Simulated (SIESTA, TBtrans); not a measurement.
# Transport through dicyanobenzene between adatoms on two Au(111) faces, 3 x 3 cell, part 3 of 3

Which level of theory is enough for the transmission of dicyanobenzene between adatoms on two Au(111) faces, 3 x 3 cell? The current runs along the third cell vector; the first and last atoms are layers of the leads.

SIESTA 5.4.2 and TBtrans 5.4.2; PBE, numerical atomic orbitals (DZP), PseudoDojo norm-conserving files converted to PSML; other levels are named step by step (the session's first sound run).

So far, conductance (G₀): step 4 (transmission at zero bias, case PBE, DZP) 0.281. Also open channels of the lead: step 4 7.68.

## Step 6: Transmission at zero bias, case basis SZP

This step: PBE, numerical atomic orbitals (SZP), PseudoDojo norm-conserving files converted to PSML; Hamiltonian of the periodic cell between leads' self-energies (TBtrans 5.4.2).

TBT.fdf

```
TS.Voltage 0 eV
TBT.HS DEV.TSHS
%block TBT.k
  4 0 0 0.0
  0 4 0 0.0
  0 0 1 0.0
%endblock TBT.k
%block TBT.Contour.line
  from -1.02 eV to 1.02 eV
  delta 0.04 eV
  method mid-rule
%endblock TBT.Contour.line
TBT.T.Bulk true
TBT.DOS.Gf true
TBT.T.Eig 3
TBT.Elecs.Eta 0.0001 eV
%include DEV.fdf
```

On the command line:

```bash
OMP_NUM_THREADS=1 mpirun -n 4 tbtrans TBT.fdf > szp.tbt0.out
```

Output:

```text
[set-up: chosen lines alone; mixer, timer, moment and ruler lines and repeats of a warning are left out throughout]
                           *  WELCOME TO TBtrans  *
reinit: Reading from file TBT.fdf
reinit: System Label: DEV
tbt: Number of transport k-points = 10
tbt: Electronic temperature (reference)             =  300.0000 K
tbt: No applied bias
tbt:           >> Electrodes <<
tbt: >> Left
tbt:   Chemical shift                               =    0.000000 eV
tbt:   Electronic temperature                       =  300.000000 K
[...]
tbt:   Electronic temperature                       =  300.000000 K
tbt:   Electrode self-energy imaginary Eta          =  0.1000E-03 eV
ts:              >> TBtrans contour <<
 Left principal cell is perfect!
 Right principal cell is perfect!
Region (34): [A]-device
  [ 28 -- 61 ]
  [ 1 -- 27 ]
  [ 28 -- 30 ]
  [ 62 -- 88 ]
  [ 44 -- 61 ]
Region (4): [TRI] device region
tbt: [memory] sum of electrode and sparse: 28.231 MB
tbt: Estimated file size of DEV.TBT.nc: 2.101 MB
[...]
Currents (ensure entire Fermi function window):
Left -> Right, V [V] / I [A]:  0.00000     V /  0.00000     A
Left -> Right, V [V] / P [W]:  0.00000     V /  0.00000     W
```

Wall time 10 min (4 MPI ranks of Arm Neoverse V1, shared host); peak memory 0.4 GiB.

Numbers from this step:

* transmission at the Fermi level: 0.6012
* conductance: 0.5308 G₀

One spin. Transmission against energy, zero at the Fermi level:

```
energy (eV)  transmission
     -1.000       0.00124
     -0.800       0.00170
     -0.600       0.00285
     -0.400       0.00675
     -0.200        0.0288
      0.000         0.601
      0.040         0.958
      0.200        0.0914
      0.400        0.0236
      0.600        0.0128
      0.800        0.0102
      1.000        0.0102
```

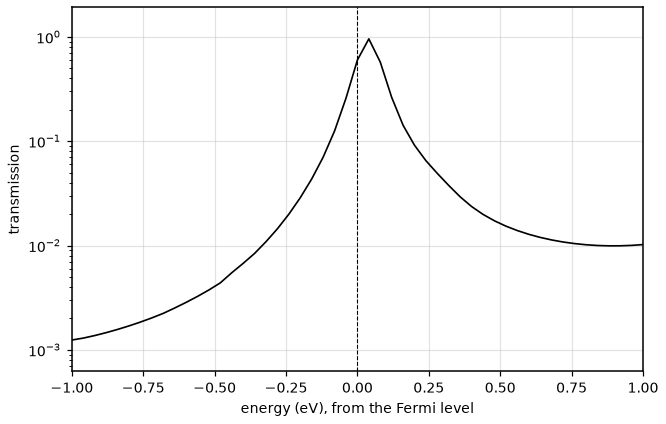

Transmission against energy.

The conductance is 0.531 G0, 1.9 times that of the case PBE, DZP. That is a thermal mean; T at the Fermi level itself gives 0.601 G0, and T(E) is not smooth near it. At the Fermi level one eigenchannel carries it, with T = 0.60 (means over the transverse mesh).

## Step 7: Levels compared

This step: transmission of one junction over levels of basis, functional and code, with cost (SIESTA post-processed).

The levels are set side by side. They share one geometry, unless a row names other leads, so they differ by the settings that each row names.

Times from shared hosts. Ladder, by row:

```
    level  program  T at E_F, sum over listed spins  conductance (G0)  r.m.s. of T(E) from the first row  core-minutes, all zero-bias steps
 PBE, DZP  TBtrans                           0.2101            0.2806                                  0                              325.3
basis SZP  TBtrans                           0.6012            0.5308                             0.1283                              130.1
```

1e-10 stands for smaller values and for energies where a level's lead has no channel. The transmission by energy, zero at the Fermi level:

```
energy (eV)  PBE, DZP  basis SZP
     -1.000   0.00134    0.00124
     -0.920   0.00142    0.00137
     -0.800   0.00170    0.00170
     -0.720   0.00200    0.00202
     -0.600   0.00272    0.00285
     -0.520   0.00348    0.00375
     -0.400   0.00584    0.00675
     -0.320   0.00892     0.0109
     -0.200    0.0201     0.0288
     -0.120    0.0412     0.0703
      0.000     0.210      0.601
      0.040     0.466      0.958
      0.080     0.897      0.574
      0.120     0.765      0.263
      0.200     0.185     0.0914
      0.320    0.0576     0.0376
      0.400    0.0323     0.0236
      0.480    0.0219     0.0173
      0.600    0.0151     0.0128
      0.720    0.0119     0.0108
      0.800    0.0107     0.0102
      0.880    0.0101    0.00994
      1.000   0.00968     0.0102
```

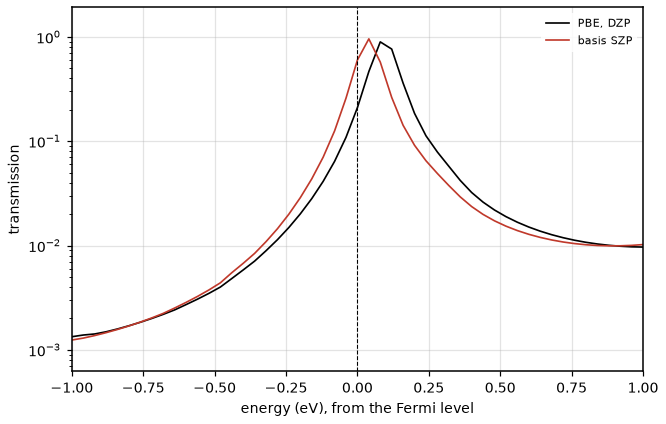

Transmission against energy.

## Step 8: Summary of results

| Quantity | Value |
| --- | --- |
| conductance, PBE, DZP | 0.281 G₀ |
| conductance, basis SZP | 0.531 G₀ |

In words: The conductance is 0.281 G0 by PBE, DZP and spans 0.281 (PBE, DZP) to 0.531 G0 (basis SZP) over the 2 levels of the ladder counted here; side tests aren't counted. So the choice matters moderately. Among rungs that give a conductance the cost spans 130 to 325 core-minutes on shared hosts, where costs within about 30 % count as alike and the number of cycles enters too; no other level comes within 10 % of the conductance by PBE, DZP. The geometry stands as built, unrelaxed; at zero bias the first case bears forces up to 3.5 eV/Å on atoms away from the electrode layers. Semilocal functionals misplace molecular levels, as a rule towards the Fermi level. The lower face lies in the electrode layer itself, so the junction's own Hamiltonian is kept there and the leads enter by their self-energies alone. In the case basis SZP T(E) doesn't run one way near the Fermi level; it lies from 0.13 to 0.96 within 0.08 eV. The transverse mesh and the energy step were not refined, so the conductance is not shown to be converged. Spin-orbit coupling is left out. Of the session's 7 records, 1 is not shown: repeated electrode runs and relaxations, cycles of the same form as earlier ones, some side tests of settings, or summaries that rest on unsound runs.

[Logs are printed without paths, hosts, clocks, repeated set-up lines and the standing remarks that a program may print on its own settings, such as how far it seeks lower states.]

[Hosts, paths, dates, database ids (printed as entryN), source tags and the programs' standing remarks are cut or masked in the printed files.]

[The hand estimate by Mott's formula is printed only where it lies within 25 % of the full integral.]
